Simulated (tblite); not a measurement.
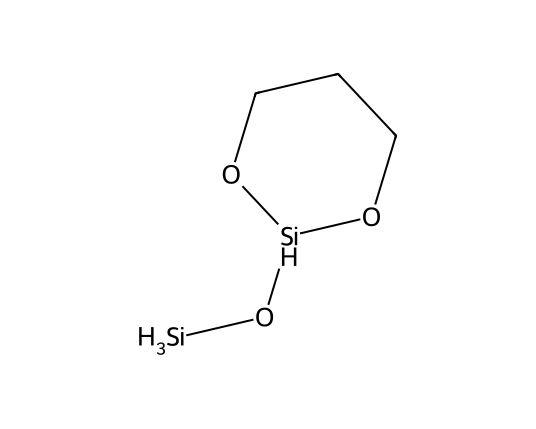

(Drawn from a calculation with tblite.)

### Write the SMILES.

[SiH3]O[SiH]1OCCCO1

### Give the formula, hydrogens included.

C3H10O3Si2.

### An optimisation with GFN2-xTB gave a structure of which point group?

C1. Other conformers may differ.

The GFN2-xTB harmonic vibrations run behind this (18 atoms in its input) took 1.2 s of wall time on one thread of Arm Neoverse N1, with a peak memory of 0.18 GiB. The host was shared with other jobs, which can slow a run.
